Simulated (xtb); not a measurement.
Molecular dynamics, with input and output: C₃H₇CuO (part 1 of 2)

C₃H₇CuO (Cu(C2H4)(OMe)), computed with GFN0-xTB (xtb 6.7.1).

The dynamics carries a metadynamics bias. The geometry comes from this level: GFN2-xTB.

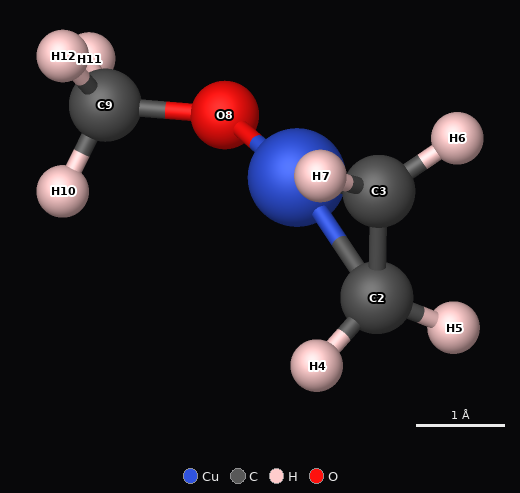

The structure as given in the input (ball-and-stick view, seen at a tilt; atoms are numbered from 1 in the order of the input). Sticks mark near contacts. Bond lengths as drawn: Cu–O 1.70 Å, C–C 1.39 Å, C–Cu 1.94 Å, C–H 1.08 to 1.10 Å and C–O 1.38 Å.

**The input (struc.xyz)**
```
12
Cu(C2H4)(OMe)
Cu     0.03754    -0.40759     0.08016
C     -0.64962    -0.52474     1.88803
C      0.73343    -0.44852     1.88825
H     -1.24314     0.34498     2.13471
H     -1.14127    -1.47551     2.04126
H      1.32588    -1.33970     2.04470
H      1.22728     0.48079     2.13748
O      0.01812    -0.38418    -1.62032
C     -0.06040     0.71008    -2.46271
H     -0.99403     1.27346    -2.31624
H     -0.03186     0.36436    -3.50428
H      0.77808     1.40658    -2.31105
```

**File xcontrol**
```
$md
   temp=350
   time=0.5
   step=1
   dump=20
   hmass=1
   shake=0
   sccacc=0.5
$metadyn
   kpush=0.06
   alp=0.3
$wall
   potential=logfermi
   sphere: 8.3, all
$end
```

Run on 1 thread of Arm Neoverse N1, 98 GiB of memory available, shared host.

Launched with:
```bash
xtb struc.xyz --input xcontrol --gfn 0 --metadyn 100 --parallel 1 > struc.out
```

**What the program printed**
```
* xtb version 6.7.1
   ID    Z sym.   atoms
    1   29 Cu     1
    2    6 C      2, 3, 9
    3    1 H      4-7, 10-12
    4    8 O      8
spherical wallpotential with radius    4.3921713 Å

           -------------------------------------------------
          |                Calculation Setup                |
           -------------------------------------------------

          program call               : xtb struc.xyz --input xcontrol --gfn 0 --metadyn 100 --parallel 1
          coordinate file            : struc.xyz
          omp threads                :                     1

           -------------------------------------------------
          |                 G F N 0 - x T B                 |
           -------------------------------------------------

      * Hamiltonian:
        H0-scaling (s, p, d)           2.000000    2.486800    2.270000
        zeta-weighting                 1.000000
      * Dispersion:
        s8                             2.850000
        a1                             0.800000
        a2                             4.600000
        s9                             0.000000
      * Repulsion:
        kExp                           1.500000
        rExp                           1.000000
      * Coulomb:
        alpha                          0.000000
        third order                    atomic
        anisotropic                    false
      * Polar bond correction:
        rad-shift                      0.053700
        strength                      -0.012900
        en-exp                         3.484700
        en-scale                       0.509700

          ...................................................
          :                      SETUP                      :
          :.................................................:
          :  # basis functions                  40          :
          :  # atomic orbitals                  39          :
          :  # shells                           25          :
          :  # electrons                        36          :
          :  electronic temp.          300.0000000     K    :
          :  accuracy                    1.0000000          :
          :  -> integral cutoff          0.2500000E+02      :
          :  -> integral neglect         0.1000000E-07      :
          ...................................................
  Checking positiv definite overlap ...  done.

         #    Occupation            Energy/Eh            Energy/eV
      -------------------------------------------------------------
         1        2.0000           -0.6711441             -18.2628
       ...           ...                  ...                  ...
        12        2.0000           -0.4437398             -12.0748
        13        2.0000           -0.4405271             -11.9874
        14        2.0000           -0.4153641             -11.3026
        15        2.0000           -0.4147080             -11.2848
        16        2.0000           -0.4040495             -10.9947
        17        2.0000           -0.3982865             -10.8379
        18        2.0000           -0.3833336             -10.4310 (HOMO)
        19                         -0.2801687              -7.6238 (LUMO)
        20                         -0.1498318              -4.0771
        21                         -0.1476789              -4.0185
        22                         -0.1263722              -3.4388
        23                         -0.1211989              -3.2980
       ...                                ...                  ...
        39                          0.7270381              19.7837
      -------------------------------------------------------------
                  HL-Gap            0.1031649 Eh            2.8073 eV
             Fermi-level            0.0000000 Eh            0.0000 eV

 EHT (total)                   0 d,  0 h,  0 min,  0.003 sec
 EHT setup                      ...        0 min,  0.000 sec (  1.865%)
 Coordination number            ...        0 min,  0.000 sec (  0.871%)
 EEQ model density              ...        0 min,  0.000 sec (  1.299%)
 D4 Dispersion                  ...        0 min,  0.000 sec (  4.107%)
 Integral evaluation            ...        0 min,  0.001 sec ( 27.438%)
 Cholesky factorization         ...        0 min,  0.000 sec (  1.633%)
 Zeroth order Hamiltonian       ...        0 min,  0.001 sec ( 15.040%)
 Gradient calculation           ...        0 min,  0.001 sec ( 43.518%)

         :::::::::::::::::::::::::::::::::::::::::::::::::::::
         ::                     SUMMARY                     ::
         :::::::::::::::::::::::::::::::::::::::::::::::::::::
         :: total energy             -18.022210718096 Eh    ::
         :: gradient norm              0.037488498924 Eh/a0 ::
         :: HOMO-LUMO gap              2.807260168432 eV    ::
         ::.................................................::
         :: H0 energy                -18.135933926817 Eh    ::
         :: repulsion energy           0.191871973630 Eh    ::
         :: electrostat energy        -0.063521513430 Eh    ::
         :: -> Gsolv                   0.000000000000 Eh    ::
         ::    -> Gsasa                0.000000000000 Eh    ::
         ::    -> Gshift               0.000000000000 Eh    ::
         :: dispersion energy         -0.002597711849 Eh    ::
         :: short-range corr.         -0.012029589728 Eh    ::
         :: add. restraining           0.000000050098 Eh    ::
         :: total charge               0.000000000000 e     ::
         :::::::::::::::::::::::::::::::::::::::::::::::::::::

           -------------------------------------------------
          |                Property Printout                |
           -------------------------------------------------

    * Orbital Energies and Occupations

         #    Occupation            Energy/Eh            Energy/eV
      -------------------------------------------------------------
         1        2.0000           -0.6711441             -18.2628
       ...           ...                  ...                  ...
         6        2.0000           -0.5426826             -14.7671
         7        2.0000           -0.5399275             -14.6922
         8        2.0000           -0.5291887             -14.4000
         9        2.0000           -0.5182799             -14.1031
        10        2.0000           -0.5005141             -13.6197
        11        2.0000           -0.4687985             -12.7567
        12        2.0000           -0.4437398             -12.0748
        13        2.0000           -0.4405271             -11.9874
        14        2.0000           -0.4153641             -11.3026
        15        2.0000           -0.4147080             -11.2848
        16        2.0000           -0.4040495             -10.9947
        17        2.0000           -0.3982865             -10.8379
        18        2.0000           -0.3833336             -10.4310 (HOMO)
        19                         -0.2801687              -7.6238 (LUMO)
        20                         -0.1498318              -4.0771
        21                         -0.1476789              -4.0185
        22                         -0.1263722              -3.4388
        23                         -0.1211989              -3.2980
        24                         -0.0913365              -2.4854
        25                         -0.0905168              -2.4631
        26                         -0.0701654              -1.9093
        27                         -0.0633142              -1.7229
        28                         -0.0303803              -0.8267
        29                          0.0446530               1.2151
       ...                                ...                  ...
        39                          0.7270381              19.7837
      -------------------------------------------------------------
                  HL-Gap            0.1031649 Eh            2.8073 eV
             Fermi-level            0.0000000 Eh            0.0000 eV

     #   Z          covCN         q      C6AA      α(0)
     1  29          2.506     0.358   164.213    28.592
     2   6          3.691    -0.285    29.660     7.883
     3   6          3.691    -0.285    29.675     7.885
     4   1          0.925     0.116     1.646     2.006
     5   1          0.925     0.120     1.617     1.989
     6   1          0.925     0.120     1.617     1.988
     7   1          0.925     0.116     1.645     2.006
     8   8          1.616    -0.446    21.613     6.287
     9   6          3.644    -0.016    23.669     7.069
    10   1          0.923     0.061     2.185     2.312
    11   1          0.924     0.081     1.974     2.197
    12   1          0.923     0.061     2.191     2.315

 Mol. C6AA /au·bohr⁶  :       1775.793272
 Mol. C8AA /au·bohr⁸  :      62864.172566
 Mol. α(0) /au        :         72.527625

Wiberg/Mayer (AO) data.
largest (>0.10) Wiberg bond orders for each atom

 ---------------------------------------------------------------------------
     #   Z sym  total        # sym  WBO       # sym  WBO       # sym  WBO
 ---------------------------------------------------------------------------
     1  29      1.935 --     8      0.795     2      0.532     3      0.531
     2   6      3.993 --     3      1.484     4      0.972     5      0.972
                             1      0.532
     3   6      3.993 --     2      1.484     7      0.972     6      0.972
                             1      0.531
     4   1      0.988 --     2      0.972
     5   1      0.988 --     2      0.972
     6   1      0.988 --     3      0.972
     7   1      0.988 --     3      0.972
     8   8      1.932 --     9      0.999     1      0.795
     9   6      3.951 --     8      0.999    11      0.978    12      0.976
                            10      0.976
    10   1      0.995 --     9      0.976
    11   1      1.006 --     9      0.978
    12   1      0.995 --     9      0.976
 ---------------------------------------------------------------------------

Topologies differ in total number of bonds
Writing topology from bond orders to xtbtopo.mol

 dipole moment from electron density (au)
     X       Y       Z
  -0.0048   0.2688   1.3739  total (Debye):    3.558

           -------------------------------------------------
          | TOTAL ENERGY              -18.022210718096 Eh   |
          | GRADIENT NORM               0.037488498924 Eh/α |
          | HOMO-LUMO GAP               2.807260168432 eV   |
           -------------------------------------------------
           -------------------------------------------------
          |                  Meta Dynamics                  |
           -------------------------------------------------
 trajectories on xtb.trj or xtb.trj.<n>

 MD time /ps        :    0.50
 dt /fs             :    1.00
 SCC accuracy       :    0.50
 temperature /K     :  350.00
 max steps          :   500
 block length (av.) :  5000
 dumpstep(trj) /fs  :   20.00    20
 dumpstep(coords)/fs: 1000.00  1000
 H atoms mass (amu) :     1
 # deg. of freedom  :    36
 SHAKE off
 Berendsen THERMOSTAT on
 --- metadynamics parameter ---
 kpush  :    0.060
 alpha  :    0.300
 update :     100
         time (ps)    <Epot>      Ekin   <T>   T     Etot
      0    0.00      0.00000   0.0549    0.    0.   -17.96645
    200    0.20    -17.89379   0.0462  695.  810.   -17.93667
    400    0.40    -17.93547   0.0439  648.  770.   -17.94277
 average properties
 Epot               :  -17.944587515391152
 Epot (accurate SCC):  -17.980859127338508
 Ekin               :   3.6228998212804502E-002
 Etot               :  -17.908358517178350
 T                  :   635.56797735411658
 thermostating problem
 normal exit of md()

------------------------------------------------------------------------
------------------------------------------------------------------------
 total:
 *  cpu-time:     0 d,  0 h,  0 min,  1.315 sec
 * ratio c/w:     1.000 speedup
 SCF:
 *  cpu-time:     0 d,  0 h,  0 min,  0.003 sec
 * ratio c/w:     1.000 speedup
 MD:
 *  cpu-time:     0 d,  0 h,  0 min,  1.301 sec
 * ratio c/w:     1.000 speedup
```

**Standard error**
```
normal termination of xtb
```

**Trajectory as extended XYZ (Å, eV, eV/Å), 25 frames, from step=0 to step=24**
```
12
Properties=species:S:1:pos:R:3 step=0 time_fs=0.0 energy=-490.38485
Cu    0.0375   -0.4076    0.0802
C    -0.6496   -0.5247    1.8880
C     0.7334   -0.4485    1.8882
H    -1.2431    0.3450    2.1347
H    -1.1413   -1.4755    2.0413
H     1.3259   -1.3397    2.0447
H     1.2273    0.4808    2.1375
O     0.0181   -0.3842   -1.6203
C    -0.0604    0.7101   -2.4627
H    -0.9940    1.2735   -2.3162
H    -0.0319    0.3644   -3.5043
H     0.7781    1.4066   -2.3110
12
Properties=species:S:1:pos:R:3 step=1 time_fs=20.0 energy=-489.57986
Cu    0.0471   -0.3542    0.0980
C    -0.6600   -0.6645    2.0127
C     0.7196   -0.4629    1.9341
H    -1.2782    0.1854    2.2287
H    -1.1599   -1.6115    2.0996
H     1.2949   -1.3649    1.8610
H     1.1995    0.5670    2.1604
O    -0.0097   -0.4703   -1.7427
C    -0.0674    0.7095   -2.5636
H    -0.7511    1.4965   -2.4035
H    -0.1277    0.4355   -3.5615
H     0.9777    1.0962   -2.4675
12
Properties=species:S:1:pos:R:3 step=2 time_fs=40.0 energy=-488.94767
Cu    0.0385   -0.3066    0.1266
C    -0.6413   -0.7335    2.0849
C     0.7461   -0.5277    2.0534
H    -1.3818   -0.0700    2.4713
H    -0.9496   -1.7523    1.9130
H     1.4810   -1.3023    2.1261
H     0.9670    0.6091    2.3001
O    -0.1010   -0.5232   -1.9274
C     0.0655    0.6844   -2.6739
H    -0.6301    1.3199   -2.1494
H    -0.4389    0.5153   -3.6085
H     0.9783    1.2156   -2.9717
12
Properties=species:S:1:pos:R:3 step=3 time_fs=60.0 energy=-489.16102
Cu    0.0272   -0.2691    0.1819
C    -0.5846   -0.8895    2.0923
C     0.7357   -0.4855    2.2044
H    -1.3503   -0.1582    2.2368
H    -0.8213   -1.9373    2.0721
H     1.4517   -1.2111    1.8759
H     1.0493    0.5099    2.7663
O    -0.1302   -0.5308   -2.1500
C     0.0471    0.6407   -2.7997
H     0.0691    1.6168   -2.2149
H    -0.5895    0.8085   -3.7397
H     1.0659    0.5352   -3.2611
```
